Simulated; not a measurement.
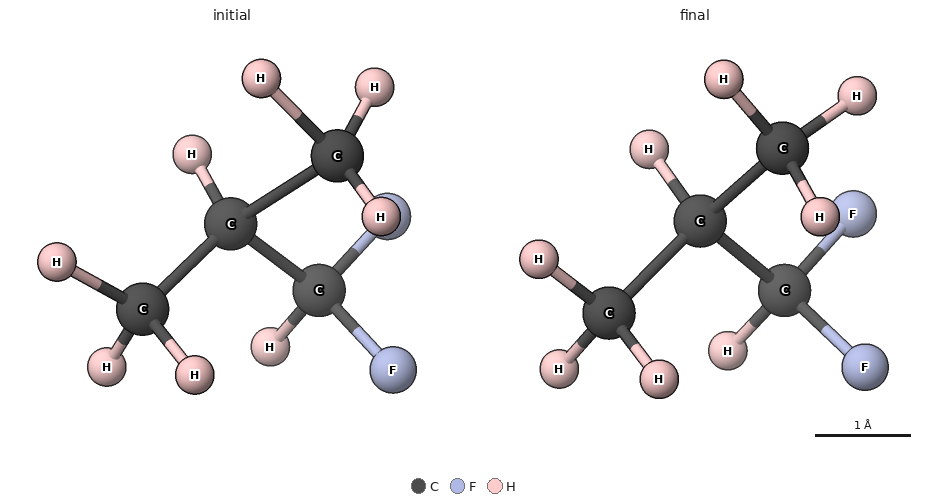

The structure of C4H8F2 before (left) and after (right) a relaxation, at one scale.

Style: ball-and-stick. Shown from a free direction.

These are results of RHF/cc-pVTZ-DK, not measurements.

Input file:
```yaml
crystal:
  periodic: [false, false, false]
  atoms:
    - {symbol: C, position_ang: [-1.080022, -0.815975, 0.554638]}
    - {symbol: C, position_ang: [0.280614, -0.405245, 0.147909]}
    - {symbol: C, position_ang: [0.158876, 0.401925, -1.450891]}
    - {symbol: C, position_ang: [0.767902, 0.672953, 0.903818]}
    - {symbol: F, position_ang: [2.005179, 0.943748, 0.649106]}
    - {symbol: F, position_ang: [0.135897, 1.768334, 0.925179]}
    - {symbol: H, position_ang: [-1.903131, 0.030293, 0.362233]}
    - {symbol: H, position_ang: [-1.077461, -0.950030, 1.502723]}
    - {symbol: H, position_ang: [-1.621241, -1.787688, -0.017917]}
    - {symbol: H, position_ang: [0.879919, -1.108271, 0.016485]}
    - {symbol: H, position_ang: [-0.048494, -0.621844, -2.171907]}
    - {symbol: H, position_ang: [1.075332, 0.418211, -1.737310]}
    - {symbol: H, position_ang: [-0.490663, 1.130149, -1.507740]}
    - {symbol: H, position_ang: [0.847260, 0.397671, 1.976797]}
basis:
  gaussian: {orbitals: cc-pVTZ-DK}
hamiltonian: {xc: {name: HF}, pseudopotentials: {relativity: scalar}}
relax: {f_tol: 0.0001, max_steps: 3}
```

Launched with:
```bash
dft run in.yaml --threads 4 --pin off --events-out ev --progress --plain --max-ram 11315MiB
```

What changed between the two?

The relaxation stopped without meeting its thresholds, so the last structure isn't shown to be converged. The input was poor on purpose: steps. H13 moves most after the best rigid fit: 0.27 Å. Largest moves by element: H 0.27 Å, C 0.21 Å, F 0.16 Å. Among the contacts that change: C2–C3 1.795 → 1.564 Å, C3–H11 1.269 → 1.106 Å, C1–H9 1.251 → 1.097 Å, C2–H10 0.933 → 1.064 Å. Among the angles between lasting bonds that change: H11–C3–H12 90.0° → 108.2°, H12–C3–H13 127.2° → 112.0°, C2–C3–H11 98.9° → 110.8°. The energy falls by 99.6 kcal/mol in 2 geometry steps. Largest force component: 11 eV/Å at the start, 1.5 eV/Å at the end. Cost: 7.5 s on 4 threads of Intel Xeon 6975P-C, on a shared host.

Limits of the set-up: Hartree-Fock leaves out electron correlation.
